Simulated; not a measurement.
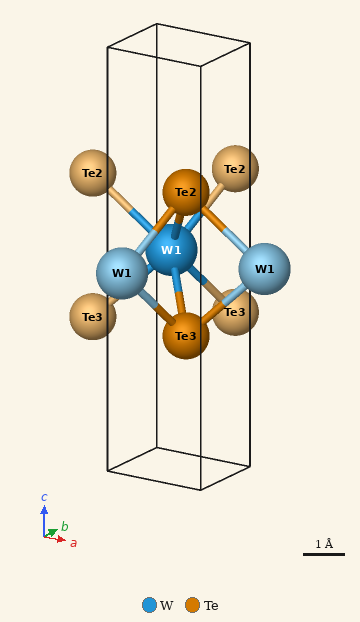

Figure 1. The structure as given in the input (ball-and-stick view of the cell of the calculation, with the vacuum cut short, seen slightly off an axis; neighbours outside the cell are drawn fainter; atoms are numbered from 1 in the order of the input). Near neighbours in the crystal (not all of them lie inside the picture): W has 6 Te at 2.73 Å; Te has 3 W at 2.73 Å.

Single-point calculation of WTe2

WTe2 (slab, 3 atoms in the cell), computed with DFT, PBEsol, plane waves, PAW, no spin polarisation.

The geometry comes from this level: r2SCAN. It belongs to a series of runs on one base structure; here: drawn settings. Figures and captions count atoms from 1; the log counts them from 0 in places.

The input
```yaml
crystal:
  lattice:
    - [3.5603747514, 0.0, 0.0]
    - [-1.7801873757, 3.0833749817, 0.0]
    - [0.0, 0.0, 31.6987057624]
  atoms:
    - { symbol: W, position: [0.3333333333, 0.6666666667, 0.2839232639] }
    - { symbol: Te, position: [0.6666666667, 0.3333333333, 0.3404754325] }
    - { symbol: Te, position: [0.6666666667, 0.3333333333, 0.2273710952] }
  periodic: [true, true, false]
kpoints:
  mp_grid: { grid: [6, 6, 1] }
hamiltonian:
  xc: pbesol
scf:
  occupations: { method: fixed }
output:
  optics:
    e_range: [0, 10]
    de: 0.1
    sigma: 0.25
    scissors: 1.5
    scheme: fermi_dirac
    bands: { spectra_wanted_up_to: 10 }
    kdotp_interpolation: "off"
```

Launched with:
```bash
dft run input.yaml --threads 4 --pin off --max-ram 5529MiB --backend cpu --events-out ev --progress --plain --runs-dir out
```

Log
```
Engine: dft, aarch64-unknown-linux-gnu
Pseudopotentials: kind: paw
Pseudopotential: W, paw, valence charge 14, recommended cutoff 420 eV (normal), W.paw
Pseudopotential: Te, paw, valence charge 16, recommended cutoff 420 eV (normal), Te.paw
Functional definition: PBEsol
  exchange = pbesol_x
  correlation = pbesol_c
Crystal: 3 atoms, lattice volume = 347.987 Å³
Basis set: ecut = 420 eV, 6711 PW (Γ)
Bands: 28, of which v1, the nominal top of the filled ones, is band 23 counted from 1 (22 counted from 0)
Symmetry: 12 space group operations
Space group: P-6m2 (ITA 187), of the structure as read, at distance tolerance 7.0e-5 Å
k-points: 7 of 36 (time reversal used)
Non-local potential: W, projectors of the file, l = 0: 3, l = 1: 2, l = 2: 2, l = 3: 1
Non-local potential: Te, projectors of the file, l = 0: 2, l = 1: 2, l = 2: 2, l = 3: 2
PAW form: soft (Blöchl's): semilocal exchange-correlation on the pseudo side does not see the compensation charge
PAW frozen core: W, regenerated for the run's functional, and the local potential with it (the file was generated under x = pbe(κ = 0.804, μ = 0.2195149727645171), c = pbe(β = 0.06672455060314922))
PAW frozen core: Te, regenerated for the run's functional, and the local potential with it (the file was generated under x = pbe(κ = 0.804, μ = 0.2195149727645171), c = pbe(β = 0.06672455060314922))
PAW one-centre angular grid: W, 590 points (default); XC on 64 Gauss nodes
PAW one-centre angular grid: Te, 590 points (default); XC on 64 Gauss nodes
Initial density: superposition of atomic densities (neutral atoms: chi_scale 0, normalization atom), corrected by the library's trained network
Initial wavefunctions: pseudopotential atomic-orbital guess
Functional: x = pbesol(κ = 0.804, μ = 0.12345679012345678), c = pbesol(β = 0.046)
SCF iter   1: F=—  HF=-24059.746110 eV  |F-HF|=—  |Δ(HF+E_count)|=         —  Δρ=2.33e-3  dr2=1.42e-2  ethr=1.77e-3  ⟨swp⟩=7.4  Hψ=977  notcnv=0  defer=21
preconditioner: auto → Resta (q_TF=auto, 1.947 Å⁻¹)  ε∞=2.3  [insulator: Δε(μ)=1.027 eV  Ē_g=7.540 eV  n_scr=18 (ndim 8)  ℏωp=8.4 eV  f_vac=0.757  ε∞_Penn≈2.3  vacuum switching on, ρ_ref=4.1e-3 e/Å³]
SCF iter   2: F=—  HF=-24059.748931 eV  |F-HF|=—  |Δ(HF+E_count)|=   2.82e-3  Δρ=1.35e-3  dr2=7.87e-3  ethr=3.09e-5  ⟨swp⟩=4.6  Hψ=551  notcnv=0  defer=21
SCF iter   3: F=—  HF=-24059.750760 eV  |F-HF|=—  |Δ(HF+E_count)|=   1.83e-3  Δρ=9.30e-4  dr2=8.55e-3  ethr=1.71e-5  ⟨swp⟩=4.1  Hψ=360  notcnv=0  defer=21
SCF iter   4: F=—  HF=-24059.750466 eV  |F-HF|=—  |Δ(HF+E_count)|=   2.93e-4  Δρ=1.58e-4  dr2=9.37e-5  ethr=1.71e-5  ⟨swp⟩=3.6  Hψ=292  notcnv=0  defer=21
SCF iter   5: F=—  HF=-24059.750488 eV  |F-HF|=—  |Δ(HF+E_count)|=   2.20e-5  Δρ=4.76e-5  dr2=2.61e-5  ethr=2.04e-7  ⟨swp⟩=3.9  Hψ=418  notcnv=0  defer=21
SCF iter   6: F=—  HF=-24059.750485 eV  |F-HF|=—  |Δ(HF+E_count)|=   3.38e-6  Δρ=1.96e-5  dr2=2.57e-6  ethr=5.66e-8  ⟨swp⟩=3.1  Hψ=309  notcnv=0  defer=21
SCF iter   7: F=—  HF=-24059.750574 eV  |F-HF|=—  |Δ(HF+E_count)|=   8.96e-5  Δρ=4.90e-6  dr2=1.51e-7  ethr=5.59e-9  ⟨swp⟩=3.9  Hψ=449  notcnv=0  defer=21
SCF iter   8: F=—  HF=-24059.750574 eV  |F-HF|=—  |Δ(HF+E_count)|=   9.38e-9  Δρ=1.44e-6  dr2=2.41e-8  ethr=3.29e-10  ⟨swp⟩=3.3  Hψ=399  notcnv=0  defer=21
SCF iter   9: F=—  HF=-24059.750574 eV  |F-HF|=—  |Δ(HF+E_count)|=   1.38e-9  Δρ=6.02e-7  dr2=4.66e-9  ethr=5.25e-11  ⟨swp⟩=3.3  Hψ=340  notcnv=0  defer=21
SCF iter  10: F=—  HF=-24059.750574 eV  |F-HF|=—  |Δ(HF+E_count)|=  1.96e-10  Δρ=5.66e-8  dr2=1.03e-11  ethr=1.01e-11  ⟨swp⟩=3.7  Hψ=388  notcnv=0  defer=21
SCF iter  11: F=-24059.750574 eV  HF=-24059.750574 eV  |F-HF|=1.46e-11  |Δ(HF+E_count)|=  2.91e-11  Δρ=1.57e-8  dr2=2.68e-12  ethr=1.00e-12  ⟨swp⟩=18.6  Hψ=1340  notcnv=0
SCF 1 converged in 11 iterations: F = -24059.750574 eV  dr2 = 2.68e-12
  greatest PAW one-centre occupation: 1.000 electrons in one spin orbital (limit 2), on the W atom at site 0 (counted from 0), in its partial waves of l = 0
```

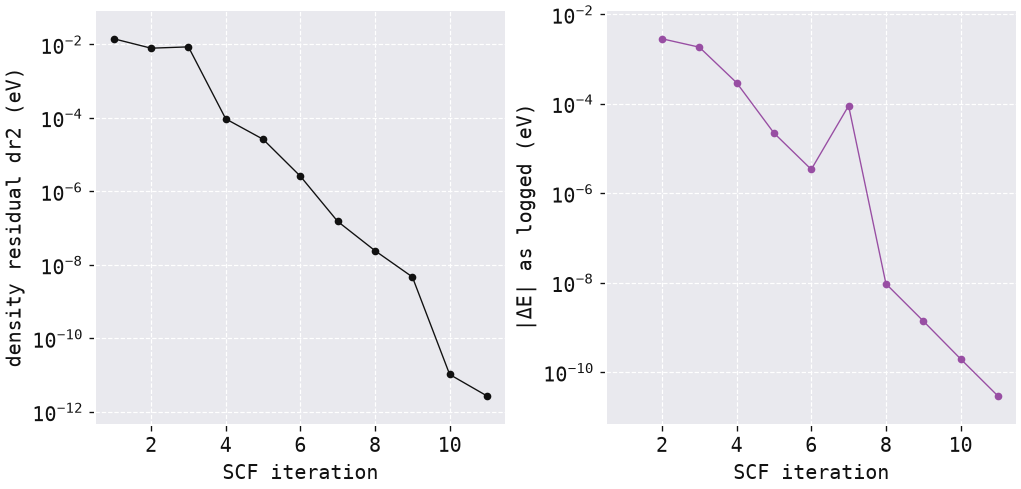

Figure 2. Convergence of the self-consistent field: density residual dr2 and size of the energy change against the SCF iteration. The residual falls almost steadily, with no more than small rises.

```
NSCF: frozen V_eff on 7 k-points
NSCF: frozen V_eff on 1 k-points
NSCF: frozen V_eff on 1 k-points
NSCF: frozen V_eff on 1 k-points
SCF converged after 11 iterations
Free energy (F): -24059.750574 eV
Harris-Foulkes:  -24059.750574 eV  (|F-HF|=1.46e-11)
Internal energy: -24059.750574 eV  (E = F + TS)
E sigma→0 (E₀):  -24059.750574 eV
Fermi energy:    -4.802437 eV
--- Per-component energies (eV) ---
  E_band       = -1408.590022
  E_kinetic    = 813.181065
  E_local      = -109527.972441  (includes V_loc(G=0)·N_el)
  E_nonlocal   = -610.814037
  E_hartree    = 54626.816644
  E_xc         = -511.832956
  E_vxc        = -446.856182  (∫ρ·V_xc dr)
  E_paw        = -17606.849784  (= ΣΔE_a)
  E_vpaw       = -889.761523  (= ΣTr[D̂ρ^β])
  E_aug_tail   = -0.000424  (compensation charges beyond the density's cutoff)
  E_ewald      = 48756.749936
  E_core_change = 0.971423  (= ΣΔE_core)
  E_smearing   = -0.000000  (= −TS)
  E_closure    = -0.000000  (closes the sum)
  Σ components = -24059.750574   (vs F -24059.750574, Δ=0.00e0)
--- Band table (eV; the first three rows and the last of 7) ---
  k-point 0: bands = ["-78.6306", "-42.8763", "-42.8630", "-42.8630", "-41.3078", "-41.3078", "-41.2960", "-41.2960", "-41.2471", "-41.2471", "-41.2365", "-41.2347", "-41.2347", "-41.2262", "-17.8310", "-16.6109", "-10.3633", "-6.6840", "-6.6840", "-6.6775", "-5.7505", "-5.7505", "-5.2479", "-1.7387 (-1.7387°)", "-1.7387 (-1.7387°)", "-1.4422", "-1.4422", "-0.7352"]
  k-point 1: bands = ["-78.6299", "-42.8836", "-42.8809", "-42.8695", "-41.3032", "-41.3031", "-41.2987", "-41.2933", "-41.2475", "-41.2428", "-41.2407", "-41.2324", "-41.2310", "-41.2237", "-17.4415", "-16.3642", "-9.9243", "-7.6332", "-7.2829", "-6.3713", "-6.2435", "-5.8116", "-5.3783", "-2.7767", "-2.4792", "-2.0956", "-1.3430", "-0.1578"]
  k-point 2: bands = ["-78.6284", "-42.9247", "-42.8899", "-42.8825", "-41.3049", "-41.2966", "-41.2939", "-41.2874", "-41.2484", "-41.2477", "-41.2317", "-41.2282", "-41.2238", "-41.2185", "-16.4539", "-15.7564", "-9.6659", "-8.7787", "-8.6662", "-6.9867", "-6.3816", "-5.9307", "-5.7007", "-3.1335", "-2.9051", "-1.9413", "-0.9059", "-0.1022"]
  k-point 6: bands = ["-78.6273", "-42.9305", "-42.9171", "-42.8965", "-41.2978", "-41.2966", "-41.2943", "-41.2831", "-41.2531", "-41.2523", "-41.2237", "-41.2203", "-41.2187", "-41.2153", "-15.4203", "-15.1391", "-9.7916", "-9.5312", "-8.8694", "-7.9965", "-7.9506", "-6.6225", "-4.8024", "-3.7899", "-2.6506", "-1.9416", "-0.4892", "-0.3063"]
  ° read free of the cell's end (the report's vacuum.weakly_bound_levels)
```

File optics_head.txt
```
# E[eV]	eps2_xx	eps2_yy	eps2_zz	eps2_xy	eps2_xz	eps2_yz	eps1_xx	eps1_yy	eps1_zz	eps1_xy	eps1_xz	eps1_yz	loss_summed_bands_xx	loss_summed_bands_yy	loss_summed_bands_zz	eps1_completed_xx	eps1_completed_yy	eps1_completed_zz	eps2_completed_xx	eps2_completed_yy	eps2_completed_zz	loss_completed_xx	loss_co
# format = dft-optics/6
# eps_inf(xx yy zz) = 3.960455 3.960455 2.509122
# eps_inf_bands = all
# eps_inf_summed_bands(xx yy zz) = 3.924174 3.924174 2.474727
# eps_inf_completed(xx yy zz) = 3.960455 3.960455 2.509122
# k_sum = mesh_points (output.optics.kdotp_interpolation: off)
# eps_inf_relative_error = 0.0980
# f_sum_n_eff(xx yy zz) = 24.289318 24.289318 24.520795 of n_electrons = 46.000000
# f_sum_n_eff_momentum_only(xx yy zz) = 18.197810 18.197810 18.358822
# loss_f_sum_n_eff(xx yy zz) = 30.124433 30.124433 28.921619
# perfect_screening_sum(xx yy zz) = 0.745169 0.745169 0.595915
# perfect_screening_sum_on_rows(xx yy zz) = 0.745169 0.745169 0.595915
# the maxima of the summed bands' own loss function (the loss_summed_bands columns) are measured between the rows too: peak_sampling_summed_bands says what part of their heights the rows count for, and missed_extrema_summed_bands lists those of which they count for under four fifths, the half width
# peak_sampling_summed_bands_xx(least_part_sampled least_sampled_at_ev n_extrema n_missed) = 9.970427e-1 8.653099334244144 3 0
# peak_sampling_summed_bands_yy(least_part_sampled least_sampled_at_ev n_extrema n_missed) = 9.970427e-1 8.653099334244146 3 0
# peak_sampling_summed_bands_zz(least_part_sampled least_sampled_at_ev n_extrema n_missed) = 9.992205e-1 8.15878489792683 3 0
# peak_sampling_completed and missed_extrema_completed say the same of the loss function that is bounded in the bands left out (the loss_completed columns), of its maxima between two points that are bounded alone
# peak_sampling_completed_xx(least_part_sampled least_sampled_at_ev n_extrema n_missed) = 9.980633e-1 7.875408597452026 3 0
# peak_sampling_completed_yy(least_part_sampled least_sampled_at_ev n_extrema n_missed) = 9.980633e-1 7.875408597452029 3 0
# peak_sampling_completed_zz(least_part_sampled least_sampled_at_ev n_extrema n_missed) = 9.992870e-1 8.160291989591043 3 0
# n_bands = 57
# n_bands_set_by = photon_energy
# the loss_summed_bands columns' heights are not shown to be converged in n_bands (drawn for output.optics.bands)
# valid_up_to_ev = 12.965261
# least_direct_gap_ev = 1.012536e0 at k(fractional) = 0.333333 0.333333 0.000000, k_point = 6, channel = 0, bands = 22 23 (counted from 0)
# evaluated_top_ev = 97.900000
# all_electron_strengths = true
# band_completion = completed
# the eps1, eps2 and loss_summed_bands columns, and eps_inf_summed_bands or eps1_interband_at_0, are the summed bands' own on every row. eps_inf is eps_inf_completed where that is given along all three axes. loss_summed_bands is the loss function of that eps1 and eps2 (beside carriers the total's).
# response = whole
# tolerance = 0.01
# method = lanczos_chains
# lanczos_steps = 7
# chains_run = together
# ended_by = wanted_rows_settled
# boundable_up_to_ev = 13.715254
# wanted_up_to_ev = 10.000000
# the run works to bound the rows up to wanted_up_to_ev and no higher ones, so that a peak of the completed columns over that energy may read nan with no warning: a higher spectra_wanted_up_to under output.optics.bands (a deck at auto types it in the place of auto) has the run work for it too
# bound_at_0(xx yy zz) = bounded bounded bounded
# rows_by_bound_xx(bounded bounds_too_wide limited_by_band_error limited_by_mesh_spread above_boundable_range not_finite) = 101 0 0 0 0 0
# rows_by_bound_yy(bounded bounds_too_wide limited_by_band_error limited_by_mesh_spread above_boundable_range not_finite) = 101 0 0 0 0 0
# rows_by_bound_zz(bounded bounds_too_wide limited_by_band_error limited_by_mesh_spread above_boundable_range not_finite) = 101 0 0 0 0 0
# bounded_ranges_ev_xx = 0.000000-10.000000
# bounded_ranges_ev_yy = 0.000000-10.000000
# bounded_ranges_ev_zz = 0.000000-10.000000
```

Results in brief

```json
{"quantity": "outcome", "value": "converged"}
{"quantity": "electrons treated", "value": "46"}
{"quantity": "free energy", "value": "−24059.7506 eV"}
{"quantity": "Fermi energy", "value": "−4.802 eV"}
{"quantity": "gap on the k-point mesh", "value": "1.01 eV"}
{"quantity": "hardware", "value": "4 threads of Arm Neoverse V1, 24 GiB of memory available, shared host"}
{"quantity": "wall time", "value": "11 s (CPU time 41 s)"}
{"quantity": "peak memory", "value": "0.77 GiB"}
```

Notes

Settings chosen away from the usual ones: drawn settings. Spin–orbit coupling is left out, which matters for W.
